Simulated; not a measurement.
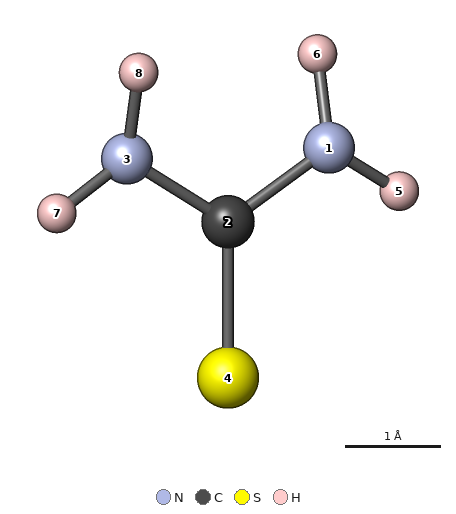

The structure as given in the input (ball-and-stick view, seen at a tilt; atoms are numbered from 1 in the order of the input). Bond lengths as drawn: C–N 1.35 Å, C–S 1.66 Å and H–N 1.00 to 1.01 Å.

Geometry relaxation, with input and output: CH$_{4}$N$_{2}$S

CH$_{4}$N$_{2}$S, SMILES NC(N)=S, computed with MP2/6-31G*, RHF.

The geometry comes from this level: PBE0-D4/def2-TZVP. Figures and captions count atoms from 1; the log counts them from 0 in places.

### The input
```yaml
crystal:
  periodic: [false, false, false]
  atoms:
    - symbol: "N"
      position_ang: [0.139170, 1.124690, -0.314810]
    - symbol: C
      position_ang: [-0.211140, -0.183550, -0.349750]
    - symbol: N
      position_ang: [0.125480, -0.894630, 0.753200]
    - symbol: S
      position_ang: [-0.991870, -0.862260, -1.643000]
    - symbol: H
      position_ang: [-0.222080, 1.691000, -1.061710]
    - symbol: H
      position_ang: [0.309600, 1.581210, 0.566090]
    - symbol: H
      position_ang: [-0.004930, -1.888350, 0.685650]
    - symbol: H
      position_ang: [0.855790, -0.568120, 1.364330]
basis:
  gaussian: {orbitals: "6-31G*"}
correlation: {method: mp2}
relax: {f_tol: 0.002}
output: {orbitals: {seedname: orbitals}}
```

Launched with:
```bash
dft run run.yaml --threads 1 --pin off --max-ram 3480MiB --events-out events.jsonl --progress --plain --runs-dir runs
```

### Log
```
The last accepted step is kept in runs//last_step.txt (removed where the run ends without a failure and the disk answers)
Functional definition: HF
  name "HF"
  exchange = exact_x
  correlation = 0
these checks for a lower state are left out or cut short: cluster_reference
799 factors; integrals over basis functions are off by at most 3.6e-4 eV
mean field evaluation 1: about -14871.5239 eV, gradient 3.2e1 eV
mean field evaluation 2: about -14871.5986 eV, gradient 3.2e1 eV
mean field evaluation 4: about -14874.1319 eV, gradient 3.5e0 eV
mean field evaluation 8: about -14874.1741 eV, gradient 3.6e-4 eV
mean field -14874.17414545 eV, -546.6158177678 hartree, gradient 1.2e-6 eV, S^2 0.000000; 0 other end points of the search recorded, 0 dependent functions left out
8 core orbitals not correlated: weight in the atoms' cores, before any rotation towards them, 1.000 or more for the frozen orbitals, at most 0.000 for the correlated occupied ones
reference -14874.17414545 eV, -546.6158177678 hartree; 12, 12 occupied and 52, 52 virtual orbitals, 799 factors
second order -15.48247359 eV of doubles, -0.00000000 eV of singles
the calculation of the forces begins
relax step   1: F+E_penalty+E_count = -14889.65661904 eV  Δ(F+E_penalty+E_count) = +0.000e0 eV  max|allowed force component| = 3.760e-1 eV/Å  Δτ_max = 0.0000 Å  (50 SCF iters, accepted)
these checks for a lower state are left out or cut short: starts, cluster_reference, orbital_swaps, neighbouring_geometries, increment
799 factors; integrals over basis functions are off by at most 3.7e-4 eV
mean field evaluation 16: about -14874.0628 eV, gradient 1.2e0 eV
mean field -14874.15670800 eV, -546.6151769533 hartree, gradient 7.7e-6 eV, S^2 0.000000; 0 other end points of the search recorded, 0 dependent functions left out
8 core orbitals not correlated: weight in the atoms' cores, before any rotation towards them, 1.000 or more for the frozen orbitals, at most 0.000 for the correlated occupied ones
reference -14874.15670800 eV, -546.6151769533 hartree; 12, 12 occupied and 52, 52 virtual orbitals, 799 factors
second order -15.51176934 eV of doubles, -0.00000000 eV of singles
the calculation of the forces begins
relax step   2: F+E_penalty+E_count = -14889.66847733 eV  Δ(F+E_penalty+E_count) = -1.186e-2 eV  max|allowed force component| = 1.968e-1 eV/Å  Δτ_max = 0.0105 Å  (46 SCF iters, accepted)
these checks for a lower state are left out or cut short: starts, cluster_reference, orbital_swaps, neighbouring_geometries, increment
799 factors; integrals over basis functions are off by at most 3.8e-4 eV
mean field -14874.13676942 eV, -546.6144442240 hartree, gradient 7.6e-6 eV, S^2 0.000000; 0 other end points of the search recorded, 0 dependent functions left out
8 core orbitals not correlated: weight in the atoms' cores, before any rotation towards them, 1.000 or more for the frozen orbitals, at most 0.000 for the correlated occupied ones
reference -14874.13676942 eV, -546.6144442240 hartree; 12, 12 occupied and 52, 52 virtual orbitals, 799 factors
second order -15.53748354 eV of doubles, -0.00000000 eV of singles
the calculation of the forces begins
mean field evaluation 32: about -14874.0479 eV, gradient 3.9e-1 eV
relax step   3: F+E_penalty+E_count = -14889.67425295 eV  Δ(F+E_penalty+E_count) = -5.776e-3 eV  max|allowed force component| = 1.031e-1 eV/Å  Δτ_max = 0.0234 Å  (45 SCF iters, accepted)
these checks for a lower state are left out or cut short: starts, cluster_reference, orbital_swaps, neighbouring_geometries, increment
799 factors; integrals over basis functions are off by at most 3.7e-4 eV
mean field -14874.13423362 eV, -546.6143510351 hartree, gradient 7.3e-6 eV, S^2 0.000000; 0 other end points of the search recorded, 0 dependent functions left out
8 core orbitals not correlated: weight in the atoms' cores, before any rotation towards them, 1.000 or more for the frozen orbitals, at most 0.000 for the correlated occupied ones
reference -14874.13423362 eV, -546.6143510351 hartree; 12, 12 occupied and 52, 52 virtual orbitals, 799 factors
second order -15.54107854 eV of doubles, -0.00000000 eV of singles
the calculation of the forces begins
relax step   4: F+E_penalty+E_count = -14889.67531216 eV  Δ(F+E_penalty+E_count) = -1.059e-3 eV  max|allowed force component| = 2.096e-1 eV/Å  Δτ_max = 0.0474 Å  (44 SCF iters, accepted)
these checks for a lower state are left out or cut short: starts, cluster_reference, orbital_swaps, neighbouring_geometries, increment
799 factors; integrals over basis functions are off by at most 3.7e-4 eV
mean field -14874.12537750 eV, -546.6140255790 hartree, gradient 7.4e-6 eV, S^2 0.000000; 0 other end points of the search recorded, 0 dependent functions left out
8 core orbitals not correlated: weight in the atoms' cores, before any rotation towards them, 1.000 or more for the frozen orbitals, at most 0.000 for the correlated occupied ones
reference -14874.12537750 eV, -546.6140255790 hartree; 12, 12 occupied and 52, 52 virtual orbitals, 799 factors
second order -15.55367084 eV of doubles, -0.00000000 eV of singles
the calculation of the forces begins
relax step   5: F+E_penalty+E_count = -14889.67904834 eV  Δ(F+E_penalty+E_count) = -3.736e-3 eV  max|allowed force component| = 4.040e-2 eV/Å  Δτ_max = 0.0187 Å  (44 SCF iters, accepted)
these checks for a lower state are left out or cut short: starts, cluster_reference, orbital_swaps, neighbouring_geometries, increment
799 factors; integrals over basis functions are off by at most 3.7e-4 eV
mean field -14874.12491547 eV, -546.6140085995 hartree, gradient 7.6e-6 eV, S^2 0.000000; 0 other end points of the search recorded, 0 dependent functions left out
8 core orbitals not correlated: weight in the atoms' cores, before any rotation towards them, 1.000 or more for the frozen orbitals, at most 0.000 for the correlated occupied ones
reference -14874.12491547 eV, -546.6140085995 hartree; 12, 12 occupied and 52, 52 virtual orbitals, 799 factors
second order -15.55390412 eV of doubles, -0.00000000 eV of singles
the calculation of the forces begins
relax step   6: F+E_penalty+E_count = -14889.67881959 eV  Δ(F+E_penalty+E_count) = +2.288e-4 eV  max|allowed force component| = 5.386e-2 eV/Å  Δτ_max = 0.0178 Å  (45 SCF iters, rejected (line search))
these checks for a lower state are left out or cut short: starts, cluster_reference, orbital_swaps, neighbouring_geometries, increment
799 factors; integrals over basis functions are off by at most 3.7e-4 eV
mean field evaluation 64: about -14874.1245 eV, gradient 1.6e-3 eV
mean field -14874.12445929 eV, -546.6139918353 hartree, gradient 1.0e-6 eV, S^2 0.000000; 0 other end points of the search recorded, 0 dependent functions left out
8 core orbitals not correlated: weight in the atoms' cores, before any rotation towards them, 1.000 or more for the frozen orbitals, at most 0.000 for the correlated occupied ones
reference -14874.12445929 eV, -546.6139918353 hartree; 12, 12 occupied and 52, 52 virtual orbitals, 799 factors
second order -15.55492644 eV of doubles, -0.00000000 eV of singles
the calculation of the forces begins
relax step   7: F+E_penalty+E_count = -14889.67938573 eV  Δ(F+E_penalty+E_count) = -3.374e-4 eV  max|allowed force component| = 5.128e-3 eV/Å  Δτ_max = 0.0086 Å  (41 SCF iters, accepted)
these checks for a lower state are left out or cut short: starts, cluster_reference, orbital_swaps, neighbouring_geometries, increment
799 factors; integrals over basis functions are off by at most 3.7e-4 eV
mean field -14874.12448784 eV, -546.6139928844 hartree, gradient 1.4e-6 eV, S^2 0.000000; 0 other end points of the search recorded, 0 dependent functions left out
8 core orbitals not correlated: weight in the atoms' cores, before any rotation towards them, 1.000 or more for the frozen orbitals, at most 0.000 for the correlated occupied ones
reference -14874.12448784 eV, -546.6139928844 hartree; 12, 12 occupied and 52, 52 virtual orbitals, 799 factors
second order -15.55490084 eV of doubles, -0.00000000 eV of singles
the calculation of the forces begins
relax step   8: F+E_penalty+E_count = -14889.67938868 eV  Δ(F+E_penalty+E_count) = -2.955e-6 eV  max|allowed force component| = 1.215e-3 eV/Å  Δτ_max = 0.0008 Å  (36 SCF iters, accepted)
```

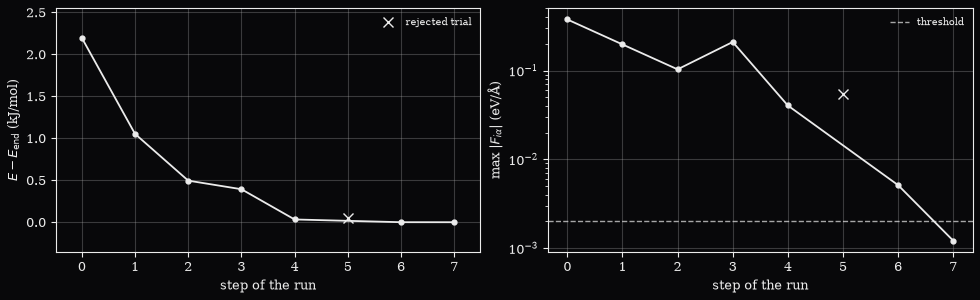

Progress of the relaxation, step by step (the first geometry is step 0 here and step 1 in the log).

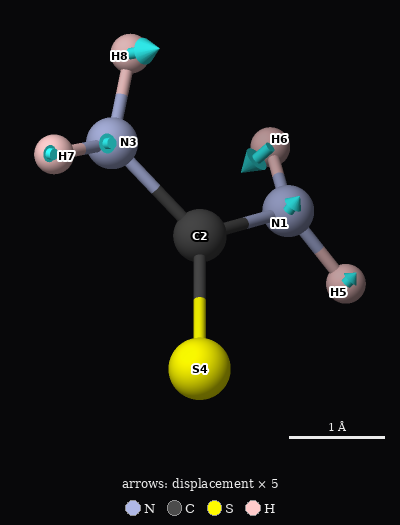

The starting structure with the displacements as teal arrows, magnified 5 times (ball-and-stick view, seen at a tilt). The two geometries are laid on each other by the best rigid fit. The largest moves after the best rigid fit, 0.091 Å, are those of H6 and H8. Largest moves by element: H 0.091 Å, N 0.044 Å, C 0.010 Å, S 0.008 Å. Distances before and after: C2–N3 1.355 → 1.372 Å, N1–H5 1.005 → 1.012 Å, N1–H6 1.007 → 1.014 Å. Among the angles that change: C2–N1–H6 120.3° → 117.6°, H5–N1–H6 117.1° → 114.8°. After 7 geometry steps the energy has fallen by 2.20 kJ/mol. Largest force component: 0.38 eV/Å at the start, 0.0012 eV/Å at the end. The line search rejected the trial step at point 5 (counted from 0) and went back. (Atoms are counted from 1 in the order of the input.)

```
these checks for a lower state are left out or cut short: cluster_reference
799 factors; integrals over basis functions are off by at most 3.7e-4 eV
mean field -14874.12448784 eV, -546.6139928844 hartree, gradient 1.4e-6 eV, S^2 0.000000; 1 other end points of the search recorded, 0 dependent functions left out
8 core orbitals not correlated: weight in the atoms' cores, before any rotation towards them, 1.000 or more for the frozen orbitals, at most 0.000 for the correlated occupied ones
reference -14874.12448784 eV, -546.6139928844 hartree; 12, 12 occupied and 52, 52 virtual orbitals, 799 factors
second order -15.55490084 eV of doubles, -0.00000000 eV of singles
the calculation of the forces begins
Total energy: -14889.67938868 eV, -547.1856249469 hartree
Atom 0 at     0.183085     1.124762    -0.317906 Å, force    -0.000187    -0.000613    -0.001168 eV/Å
Atom 1 at    -0.215751    -0.187559    -0.357382 Å, force    -0.000508    -0.000355    -0.000768 eV/Å
Atom 2 at     0.098835    -0.879694     0.784894 Å, force    -0.000940    -0.000426    -0.000768 eV/Å
Atom 3 at    -0.995879    -0.865726    -1.649610 Å, force     0.000787     0.000662     0.001215 eV/Å
Atom 4 at    -0.189453     1.698061    -1.064154 Å, force    -0.000033     0.000324     0.000136 eV/Å
Atom 5 at     0.221231     1.577419     0.588700 Å, force     0.000086     0.000438     0.000602 eV/Å
Atom 6 at    -0.022094    -1.882012     0.713640 Å, force     0.000191    -0.000132     0.000268 eV/Å
Atom 7 at     0.920046    -0.585263     1.301818 Å, force     0.000604     0.000103     0.000484 eV/Å
Dipole moment:     0.458013     0.398153     0.758659 e Å
Checks for a lower state left out: cluster_reference
```

### Trajectory as extended XYZ (Å, eV, eV/Å), 8 frames, from step=1 to step=8
```
8
Properties=species:S:1:pos:R:3:forces:R:3 step=1 energy=-14889.65662
N     0.1392    1.1247   -0.3148    0.3005   0.1406   0.0583
C    -0.2111   -0.1835   -0.3498   -0.2271  -0.1976  -0.3760
N     0.1255   -0.8946    0.7532   -0.0697   0.0607   0.3238
S    -0.9919   -0.8623   -1.6430   -0.1339  -0.1164  -0.2219
H    -0.2221    1.6910   -1.0617   -0.1097   0.2045  -0.1726
H     0.3096    1.5812    0.5661    0.0027   0.1552   0.2253
H    -0.0049   -1.8883    0.6856    0.0128  -0.2891   0.0122
H     0.8558   -0.5681    1.3643    0.2244   0.0422   0.1508
8
Properties=species:S:1:pos:R:3:forces:R:3 step=2 energy=-14889.66848
N     0.1449    1.1267   -0.3162    0.1725   0.0690   0.0131
C    -0.2144   -0.1864   -0.3552   -0.1188  -0.1034  -0.1968
N     0.1221   -0.8946    0.7584   -0.0596   0.0294   0.1740
S    -0.9968   -0.8666   -1.6512   -0.0200  -0.0174  -0.0332
H    -0.2182    1.6997   -1.0633   -0.0432   0.0654  -0.0247
H     0.3019    1.5839    0.5720   -0.0398   0.0359   0.0568
H    -0.0049   -1.8937    0.6937    0.0311  -0.0761   0.0047
H     0.8655   -0.5691    1.3617    0.0779  -0.0029   0.0062
8
Properties=species:S:1:pos:R:3:forces:R:3 step=3 energy=-14889.67425
N     0.1582    1.1265   -0.3180    0.0634   0.0320  -0.0114
C    -0.2170   -0.1886   -0.3594   -0.0390  -0.0338  -0.0644
N     0.1132   -0.8905    0.7676   -0.0312  -0.0041   0.0646
S    -1.0002   -0.8695   -1.6567    0.0623   0.0541   0.1031
H    -0.2099    1.7046   -1.0627   -0.0032  -0.0222   0.0415
H     0.2796    1.5837    0.5794   -0.0522  -0.0485  -0.0464
H    -0.0071   -1.8933    0.7031    0.0238   0.0401  -0.0074
H     0.8831   -0.5728    1.3468   -0.0239  -0.0177  -0.0796
8
Properties=species:S:1:pos:R:3:forces:R:3 step=4 energy=-14889.67531
N     0.1657    1.1331   -0.3144    0.0486  -0.1735  -0.1566
C    -0.2122   -0.1844   -0.3514    0.0049   0.0039   0.0074
N     0.1143   -0.8896    0.7782   -0.2096   0.0339  -0.1096
S    -0.9932   -0.8635   -1.6453   -0.0037  -0.0030  -0.0058
H    -0.1953    1.6949   -1.0744   -0.0139   0.0155   0.0307
H     0.2348    1.5988    0.5789   -0.0073   0.0443   0.1675
H    -0.0276   -1.8887    0.7051    0.0363   0.0040   0.0065
H     0.9136   -0.6005    1.3233    0.1446   0.0750   0.0599
8
Properties=species:S:1:pos:R:3:forces:R:3 step=5 energy=-14889.67905
N     0.1792    1.1266   -0.3166    0.0016   0.0140  -0.0404
C    -0.2146   -0.1866   -0.3555   -0.0002   0.0004   0.0005
N     0.1027   -0.8816    0.7835   -0.0251  -0.0347   0.0012
S    -0.9953   -0.8652   -1.6487    0.0098   0.0083   0.0160
H    -0.1919    1.6955   -1.0676    0.0108   0.0000   0.0295
H     0.2246    1.5852    0.5867   -0.0077  -0.0217  -0.0013
H    -0.0243   -1.8835    0.7094    0.0158   0.0230   0.0144
H     0.9197   -0.5904    1.3088   -0.0050   0.0105  -0.0198
8
Properties=species:S:1:pos:R:3:forces:R:3 step=6 energy=-14889.67882 accepted=F
N     0.1817    1.1246   -0.3180    0.0207  -0.0438   0.0263
C    -0.2166   -0.1883   -0.3588   -0.0309  -0.0271  -0.0515
N     0.0995   -0.8802    0.7837   -0.0092   0.0539  -0.0071
S    -0.9967   -0.8664   -1.6510    0.0023   0.0020   0.0039
H    -0.1832    1.7038   -1.0636   -0.0170  -0.0304   0.0024
H     0.2165    1.5701    0.5914    0.0069   0.0462   0.0188
H    -0.0230   -1.8830    0.7221   -0.0005   0.0152  -0.0315
H     0.9219   -0.5806    1.2942    0.0278  -0.0159   0.0387
8
Properties=species:S:1:pos:R:3:forces:R:3 step=7 energy=-14889.67939
N     0.1829    1.1248   -0.3177   -0.0001  -0.0004  -0.0025
C    -0.2158   -0.1875   -0.3573    0.0012   0.0000   0.0002
N     0.0991   -0.8796    0.7849   -0.0024  -0.0012  -0.0007
S    -0.9959   -0.8658   -1.6497    0.0028   0.0027   0.0051
H    -0.1891    1.6978   -1.0644   -0.0009   0.0029  -0.0012
H     0.2206    1.5779    0.5888   -0.0001  -0.0021  -0.0004
H    -0.0226   -1.8818    0.7137    0.0007  -0.0030   0.0010
H     0.9206   -0.5857    1.3017   -0.0012   0.0011  -0.0015
8
Properties=species:S:1:pos:R:3:forces:R:3 step=8 energy=-14889.67939
N     0.1831    1.1248   -0.3179   -0.0002  -0.0006  -0.0012
C    -0.2158   -0.1876   -0.3574   -0.0005  -0.0004  -0.0008
N     0.0988   -0.8797    0.7849   -0.0009  -0.0004  -0.0008
S    -0.9959   -0.8657   -1.6496    0.0008   0.0007   0.0012
H    -0.1895    1.6981   -1.0642    0.0000   0.0003   0.0001
H     0.2212    1.5774    0.5887    0.0001   0.0004   0.0006
H    -0.0221   -1.8820    0.7136    0.0002  -0.0001   0.0003
H     0.9200   -0.5853    1.3018    0.0006   0.0001   0.0005
```

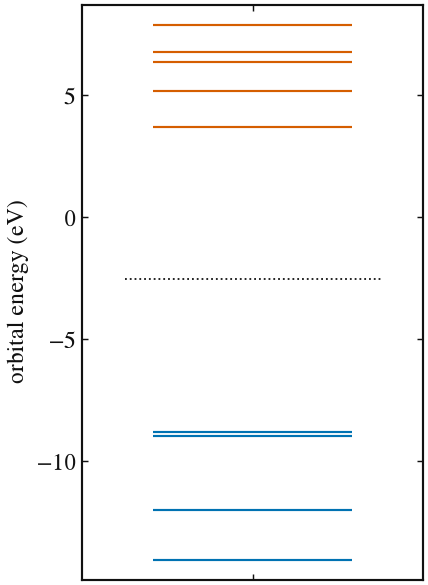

Orbital energies near the frontier (SCF reference); the dotted line parts filled from empty levels, and levels within 0.02 eV of each other stand side by side. Highest filled −8.79 eV, lowest empty 3.71 eV, 12.50 eV apart.

### Results in brief

```csv
quantity,value
outcome,converged
total energy,−547.185625 hartree
SCF energy,−546.613993 hartree
MP2 energy,−547.185625 hartree
correlation energy,−0.571632 hartree
basis functions,72
largest force,0.002 eV/Å
SCF solution under orbital rotations,stable
HOMO of the SCF reference,−8.79 eV
LUMO of the SCF reference,3.71 eV
hardware,"1 thread of Arm Neoverse V1, 24 GiB of memory available, shared host"
wall time,21 s
peak memory,0.14 GiB
```
